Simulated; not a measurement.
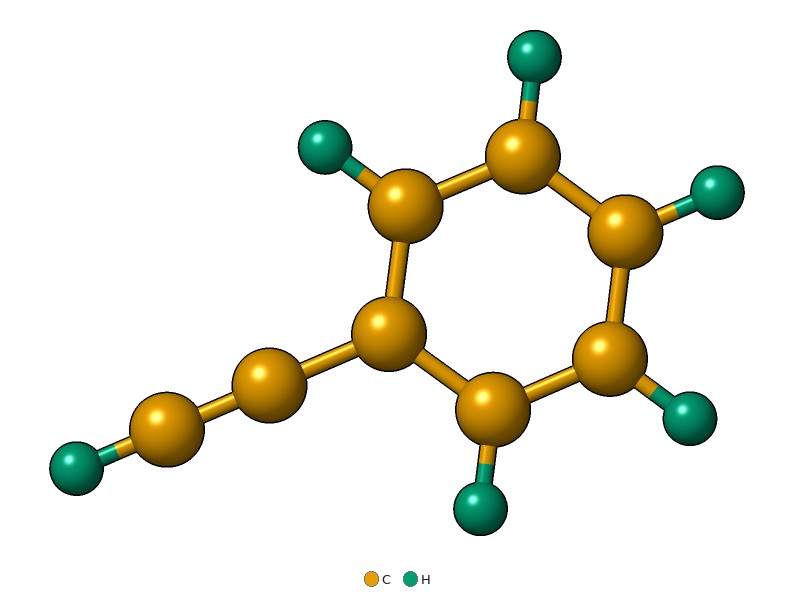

The picture comes from a calculation with the program.

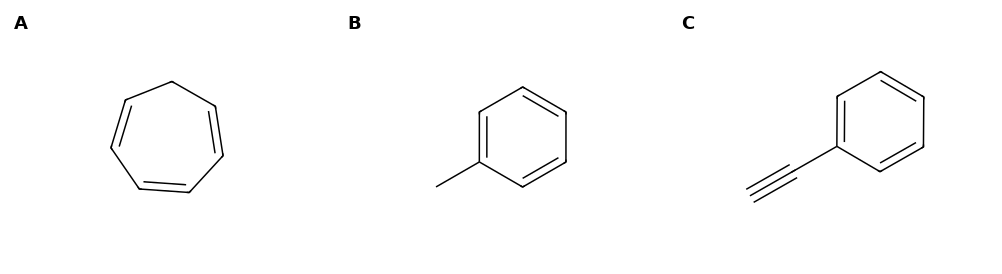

> The first picture shows one of the molecules drawn in the second. Which?

C, `C#Cc1ccccc1`.

Run times: 3 timed runs behind this took 11 to 21 s of wall time each, on 2 threads of AMD EPYC 7R13, plus one NVIDIA H100 GPU for one of the runs. Shared hosts and GPUs; development build.
